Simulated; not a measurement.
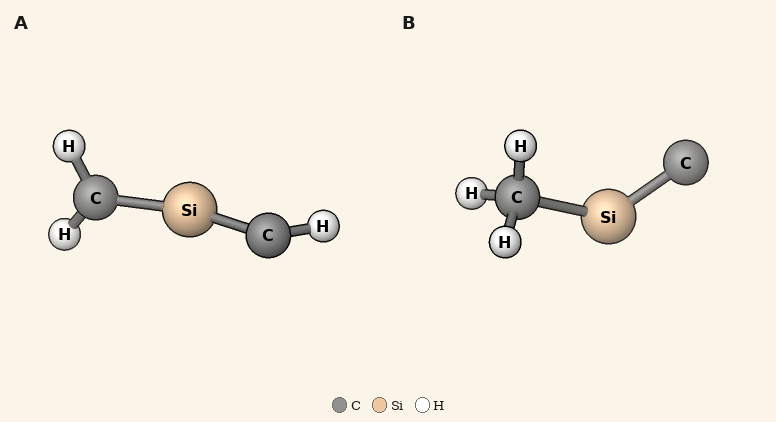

2 stationary structures of one formula. State: charge −1, singlet. Geometries: PBE0-D4/def2-TZVPD. Electronic energies: RHF-CCSD(T) (frozen core)/def2-TZVPPD, without zero-point energy. No frequency run is at hand to confirm each as a minimum.

**Which structure is the most stable?**

A is lowest (Cs); B lies 14.6 kcal/mol above it.

Give E(B) − E(A) in kcal/mol at these levels too: B3LYP-D4/def2-TZVPPD; PBE0-D4/def2-TZVPPD; RHF-CCSD(T) (frozen core)/def2-TZVPPD; ωB97M-V/def2-TZVPPD; PBE-D4/def2-TZVPPD; r2SCAN-D4/def2-TZVPPD; PBE0-D4/def2-TZVPD.

```csv
level,E(B) − E(A) (kcal/mol)
B3LYP-D4/def2-TZVPPD,+17.9
PBE0-D4/def2-TZVPPD,+19.7
RHF-CCSD(T) (frozen core)/def2-TZVPPD,+14.6
ωB97M-V/def2-TZVPPD,+18.4
PBE-D4/def2-TZVPPD,+19.2
r2SCAN-D4/def2-TZVPPD,+20.5
PBE0-D4/def2-TZVPD,+19.6
```

Timing: 14 timed runs behind this (inputs of 6 atoms) took 1.4 to 25 s of wall time each (median 3.2 s), on 2 threads of Arm Neoverse V2. The hosts were shared, so the times are rough. The program was a development build.
